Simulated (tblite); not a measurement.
# GFN2-xTB run of C2H5BClFO (SMILES CCOB(F)Cl)

Aim: the vertical ionisation energy of C2H5BClFO at GFN2-xTB, from 2 runs. Input form: a Python script.

Program for the calculation: tblite 0.8.0.

### Step 1. Starting point

C2H5BClFO: 11 atoms, total charge 0, spin state singlet. As SMILES, `CCOB(F)Cl`. The coordinates come from a PBE0-D4/def2-TZVP relaxation. This is one conformer, not always the lowest.

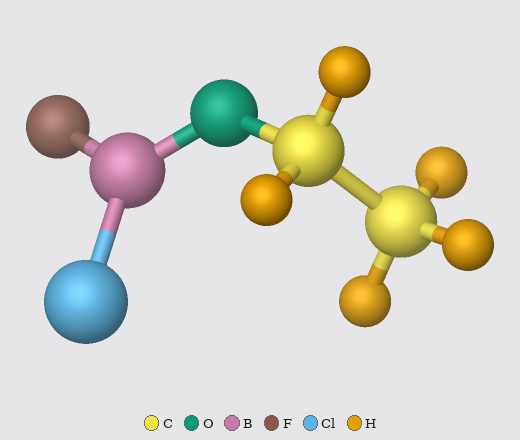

The structure, seen from a chosen angle (carbon yellow, oxygen teal, boron pink, fluorine brown, chlorine blue, hydrogen amber).

### Step 2. Energy and forces at GFN2-xTB

Contents of start.xyz:

```xyz
11

C      0.215500    -1.427900     0.105700
C      0.814500    -0.064600    -0.132600
O     -0.107100     0.780800    -0.815200
B     -0.975900     1.599300    -0.222800
F     -1.794000     2.307500    -0.979400
Cl    -1.099500     1.801300     1.527900
H     -0.102200    -1.880200    -0.835500
H     -0.648000    -1.362500     0.771100
H      0.955200    -2.083200     0.571100
H      1.115200     0.402400     0.808800
H      1.691800    -0.129800    -0.778700
```

Contents of xtb_job.py:

```python
import json
import numpy as np
from tblite.interface import Calculator
from tblite.interface import symbols_to_numbers

symbols = list(map(str, np.loadtxt("start.xyz", skiprows=2, usecols=0, dtype=str, ndmin=1)))
numbers = np.array(symbols_to_numbers(symbols))
positions = np.loadtxt("start.xyz", skiprows=2, usecols=(1, 2, 3), ndmin=2) / 0.52917721

calculator = Calculator("GFN2-xTB", numbers, positions, charge=0, uhf=0)
calculator.set("accuracy", 0.1)
calculator.add("spin-polarization", 1.0)
sp = calculator.singlepoint()

print(f"E(total): {sp.get('energy') * 627.5095:.8f} kcal/mol")
eps = np.atleast_2d(sp.get("orbital-energies")) * 27.211386
occ = np.atleast_2d(sp.get("orbital-occupations"))
filled = occ.sum(axis=0) if eps.shape[0] == 1 else occ[0]
homo = np.nonzero(filled > 0.5)[0].max()
print(f"HOMO {eps[0, homo]:.4f} eV")
if homo + 1 < eps.shape[1]:
    print(f"LUMO {eps[0, homo + 1]:.4f} eV, gap {eps[0, homo + 1] - eps[0, homo]:.4f} eV")
mu = sp.get("dipole") * 2.541746
print(f"|mu|: {np.linalg.norm(mu):.4f} D, components " + " ".join(f"{c:.4f}" for c in mu))
q = sp.get("charges")
g = sp.get("gradient")
print("atom     charge      dE/dx        dE/dy        dE/dz   (Eh/bohr)")
for i, s in enumerate(symbols):
    print(f"{s:<2}{i + 1:<3} {q[i]:9.4f} {g[i, 0]:12.7f} {g[i, 1]:12.7f} {g[i, 2]:12.7f}")
print(f"gradient norm {np.linalg.norm(g):.6f} Eh/bohr")
out = {k: np.asarray(sp.get(k)).tolist() for k in ("energy", "gradient", "charges", "dipole", "orbital-energies", "orbital-occupations")}
out.update(symbols=symbols, positions=(positions * 0.529177210903).tolist())
json.dump(out, open("results.json", "w"))
```

On the command line:

```bash
$ python xtb_job.py
```

What it wrote:

```text
------------------------------------------------------------
  cycle        total energy    energy error   density error
------------------------------------------------------------
      1     -21.26208869826  -2.1403840E+01   1.6373461E-01
      2     -21.51189754060  -2.4980884E-01   9.7054730E-02
      3     -21.52655705088  -1.4659510E-02   4.9235533E-02
      4     -21.53400144542  -7.4443945E-03   1.6210159E-02
      5     -21.53868530562  -4.6838602E-03   7.7970940E-03
      6     -21.53900285185  -3.1754623E-04   3.1921205E-03
      7     -21.53909750673  -9.4654878E-05   1.5327145E-03
      8     -21.53911074316  -1.3236429E-05   9.9208680E-04
      9     -21.53911797266  -7.2295007E-06   4.5721945E-04
     10     -21.53912061701  -2.6443514E-06   2.0099089E-04
     11     -21.53912065334  -3.6334306E-08   1.2726282E-04
     12     -21.53912094592  -2.9257794E-07   4.9570889E-05
     13     -21.53912097167  -2.5748275E-08   2.5924261E-05
     14     -21.53912098626  -1.4591972E-08   4.8479892E-06
     15     -21.53912098635  -8.5353946E-11   1.7900320E-06
------------------------------------------------------------

 total:                                   0.020 sec
E(total): -13516.00304058 kcal/mol
HOMO -11.9453 eV
LUMO -5.8487 eV, gap 6.0966 eV
|mu|: 3.0539 D, components 2.0267 -2.2714 -0.2436
atom     charge      dE/dx        dE/dy        dE/dz   (Eh/bohr)
C 1     -0.1198    0.0028965    0.0108323   -0.0029137
C 2      0.0728   -0.0031417   -0.0052407    0.0019136
O 3     -0.3010    0.0084988   -0.0088723   -0.0055811
B 4      0.5690   -0.0081971    0.0084664   -0.0024585
F 5     -0.2567   -0.0000074   -0.0002285    0.0008007
Cl6     -0.2698    0.0001991   -0.0001278    0.0065260
H 7      0.0639   -0.0005311   -0.0019635   -0.0020594
H 8      0.0578   -0.0019272   -0.0008918    0.0020895
H 9      0.0608    0.0016507   -0.0024759    0.0014672
H 10     0.0539    0.0010933   -0.0001098   -0.0020705
H 11     0.0691   -0.0005339    0.0006114    0.0022862
gradient norm 0.024191 Eh/bohr
```

Wall time 0.33 s (1 thread of Intel Xeon at 2.50GHz (Skylake/Cascade Lake), shared host).

### Step 3. The doublet cation

Contents of input.xyz:

```xyz
11

C      0.215500    -1.427900     0.105700
C      0.814500    -0.064600    -0.132600
O     -0.107100     0.780800    -0.815200
B     -0.975900     1.599300    -0.222800
F     -1.794000     2.307500    -0.979400
Cl    -1.099500     1.801300     1.527900
H     -0.102200    -1.880200    -0.835500
H     -0.648000    -1.362500     0.771100
H      0.955200    -2.083200     0.571100
H      1.115200     0.402400     0.808800
H      1.691800    -0.129800    -0.778700
```

Contents of script.py:

```python
# GFN2-xTB energy and gradient
import json
import numpy as np
from tblite.interface import Calculator
from tblite.interface import symbols_to_numbers

symbols = list(map(str, np.loadtxt("input.xyz", skiprows=2, usecols=0, dtype=str, ndmin=1)))
numbers = np.array(symbols_to_numbers(symbols))
positions = np.loadtxt("input.xyz", skiprows=2, usecols=(1, 2, 3), ndmin=2) / 0.529177210903

calculator = Calculator("GFN2-xTB", numbers, positions, charge=1, uhf=1)
calculator.set("accuracy", 0.1)
calculator.add("spin-polarization", 1.0)
result = calculator.singlepoint()

print(f"total energy: {result.get('energy') * 27.211386:.8f} eV")
eps = np.atleast_2d(result.get("orbital-energies")) * 27.211386
occ = np.atleast_2d(result.get("orbital-occupations"))
filled = occ.sum(axis=0) if eps.shape[0] == 1 else occ[0]
homo = np.nonzero(filled > 0.5)[0].max()
print("  MO   occupation   energy/eV")
for i in range(max(0, homo - 4), min(eps.shape[1], homo + 5)):
    print(f"{i + 1:4d} {filled[i]:10.4f} {eps[0, i]:12.4f}")
mu = result.get("dipole") * 2.541746
print(f"|mu|: {np.linalg.norm(mu):.4f} D, components " + " ".join(f"{c:.4f}" for c in mu))
q = result.get("charges")
g = result.get("gradient")
print("atom     charge      dE/dx        dE/dy        dE/dz   (Eh/bohr)")
for i, s in enumerate(symbols):
    print(f"{s:<2}{i + 1:<3} {q[i]:9.4f} {g[i, 0]:12.7f} {g[i, 1]:12.7f} {g[i, 2]:12.7f}")
print(f"gradient norm {np.linalg.norm(g):.6f} Eh/bohr")
out = {k: np.asarray(result.get(k)).tolist() for k in ("energy", "gradient", "charges", "dipole", "orbital-energies", "orbital-occupations")}
out.update(symbols=symbols, positions=(positions * 0.529177210903).tolist())
json.dump(out, open("results.json", "w"))
```

On the command line:

```bash
$ python script.py
```

What it wrote:

```text
------------------------------------------------------------
  cycle        total energy    energy error   density error
------------------------------------------------------------
      1     -20.67735334829  -2.0819105E+01   2.0946767E-01
      2     -20.88251228466  -2.0515894E-01   1.3452262E-01
      3     -20.93207576646  -4.9563482E-02   9.2938270E-02
      4     -20.94837757877  -1.6301812E-02   8.3512270E-02
      5     -20.95922557190  -1.0847993E-02   6.7790978E-02
      6     -20.98331796079  -2.4092389E-02   2.9618083E-02
      7     -20.98686133160  -3.5433708E-03   3.2087686E-02
      8     -20.98547360250   1.3877291E-03   3.6267402E-02
      9     -20.98641991745  -9.4631496E-04   3.2745489E-02
     10     -20.98913667567  -2.7167582E-03   2.2541032E-02
     11     -20.99117201491  -2.0353392E-03   8.7941020E-03
     12     -20.98981008082   1.3619341E-03   1.7018324E-02
     13     -20.99151372057  -1.7036398E-03   2.0220518E-03
     14     -20.99140420433   1.0951624E-04   5.5429635E-03
     15     -20.99155100031  -1.4679598E-04   9.6663719E-04
     16     -20.99155448365  -3.4833404E-06   1.2704314E-04
     17     -20.99155373732   7.4633215E-07   4.3515750E-04
     18     -20.99155450134  -7.6402134E-07   7.3814026E-05
     19     -20.99155449970   1.6368347E-09   9.3919341E-05
     20     -20.99155454058  -4.0875133E-08   1.4218496E-05
     21     -20.99155454073  -1.5518609E-10   8.9593280E-06
     22     -20.99155454131  -5.7994853E-10   4.2680919E-06
     23     -20.99155454132  -7.6809670E-12   1.4189907E-06
------------------------------------------------------------

 total:                                   0.045 sec
total energy: -571.20929336 eV
  MO   occupation   energy/eV
  14     1.0000     -18.5027
  15     1.0000     -18.4547
  16     1.0000     -18.1611
  17     1.0000     -18.0594
  18     1.0000     -17.8780
  19     0.0000     -11.4180
  20     0.0000      -7.5783
  21     0.0000      -6.0145
  22     0.0000      -5.8807
|mu|: 2.4364 D, components 0.6276 0.3411 2.3293
atom     charge      dE/dx        dE/dy        dE/dz   (Eh/bohr)
C 1     -0.1386   -0.0158609   -0.0022474   -0.0039125
C 2      0.0546    0.0241684    0.0016768    0.0063272
O 3     -0.2057    0.0006638    0.0003486   -0.0198574
B 4      0.5417    0.0015455   -0.0049236    0.0288794
F 5     -0.1708   -0.0086396    0.0077112   -0.0112481
Cl6      0.0953    0.0005035   -0.0001268   -0.0053861
H 7      0.1793    0.0052209    0.0021648    0.0005217
H 8      0.1555    0.0047177   -0.0005447    0.0038168
H 9      0.1343   -0.0000448   -0.0003642    0.0024061
H 10     0.1531   -0.0050226   -0.0040391   -0.0048383
H 11     0.2013   -0.0072518    0.0003445    0.0032912
gradient norm 0.051459 Eh/bohr
```

Run time: 0.43 s. Hardware: 1 thread of Intel Xeon at 2.50GHz (Skylake/Cascade Lake), shared host.

### Step 4. Results

At GFN2-xTB:

```
                                          quantity         value
                   singlet C2H5BClFO: total energy  -21.53912 Eh
                  singlet C2H5BClFO: dipole moment        3.05 D
                    singlet C2H5BClFO: HOMO energy     -11.95 eV
                    singlet C2H5BClFO: LUMO energy      -5.85 eV
                  singlet C2H5BClFO: HOMO–LUMO gap       6.10 eV
       singlet C2H5BClFO: largest force on an atom    0.694 eV/Å
                      doublet cation: total energy  -20.99155 Eh
              doublet cation: HOMO energy (α spin)     -17.88 eV
              doublet cation: LUMO energy (α spin)     -11.42 eV
          doublet cation: largest force on an atom    1.509 eV/Å
vertical ionisation energy (to the doublet cation)     14.900 eV
```

Removing an electron at fixed nuclei costs 14.90 eV (344 kcal/mol). The largest force (singlet C2H5BClFO) is 0.69 eV/Å: the shape isn't a stationary point for this species at this level. No empirical shift is applied, and without it xTB methods put this difference several eV too high. Mulliken charges (doublet cation) run from -0.21 on O3 to +0.54 on B4.
